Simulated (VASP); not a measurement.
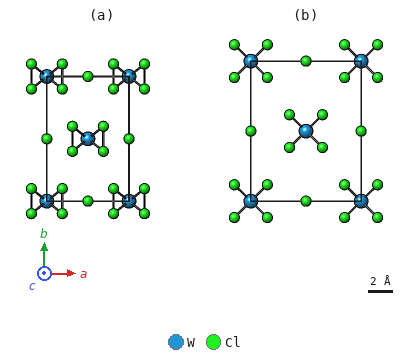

The structure of solid WCl$_{5}$ (a generated structure, set up in Cmmm) before (left) and after (right) a relaxation, at one scale.

Style: ball-and-stick. Shown: the conventional cell (2 times the calculation's cell), along the c axis. Lengths and directions refer to the drawn axes.

The run lets cell and atoms move.

Method: Kohn-Sham DFT of a periodic cell, PBE, VASP PAW PBE potentials, recommended (VASP 6.6.1).

Input file:
```
PREC = Normal ; ENCUT = 520
EDIFF = 1E-4 ; ISMEAR = 0
SIGMA = 0.15 ; LREAL = False
LASPH = True ; NELM = 60
ALGO = Fast ; ISIF = 3
LWAVE = False ; LCHARG = False
GGA = PE ; IBRION = 2
NSW = 24 ; EDIFFG = -0.08
```

Launched with:
```bash
cat potpaw_PBE.64/W_sv/POTCAR potpaw_PBE.64/Cl/POTCAR > POTCAR
mpirun -np 1 vasp_std > vasp.out
```

Q: Summarise the run.

A: The relaxation stopped without meeting its thresholds, so the last structure isn't shown to be converged. The energy falls by 12.308 eV per cell of the calculation in 23 geometry steps. Largest force component: 5.1 eV/Å at the start, 0.12 eV/Å at the end. Pressure: 4.95 GPa at the start and −0.55 GPa at the end. The largest moves relative to the cell, 0.42 Å, are those of Cl atoms. W stays in place. Cell: a 7.130 → 9.568 Å (+34.2 %), b 10.815 → 12.149 Å (+12.3 %), c 4.711 → 2.971 Å (−36.9 %). Volume −4.9 %. Among the contacts that change: W–W 4.711 → 2.971 Å, Cl–Cl 2.475 → 3.641 Å, Cl–Cl 2.171 → 2.843 Å, Cl–W 2.919 → 2.506 Å. Among the angles between lasting bonds that change: W–Cl–W 107.6° → 72.7°. The space group stays Cmmm (No. 65).

Limits of the set-up: layers or molecules are held without a dispersion correction, so their spacing is unreliable.

Cost: the PBE cell relaxation behind this (6 atoms in its input) lasted 2.4 min of wall time on one MPI rank of Intel Xeon 6975P-C (Granite Rapids). The host was shared with other jobs.
